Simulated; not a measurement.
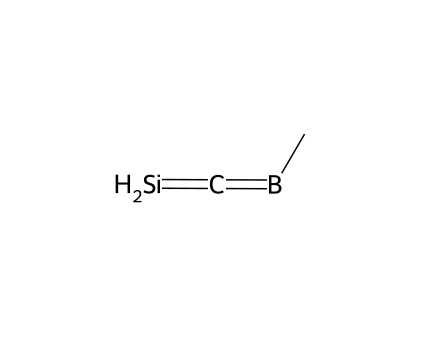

Source: calculation with the program.

A structural formula.

### Transcribe the drawing into SMILES.

CB=C=[SiH2]

### What is the molecular formula?

C2H5BSi.

Timing: the PBE0-D4/def2-TZVP relaxation behind this (9 atoms in its input) needed 19 s of wall time on 2 threads of Arm Neoverse V2. The host was shared, and the program was a development build.
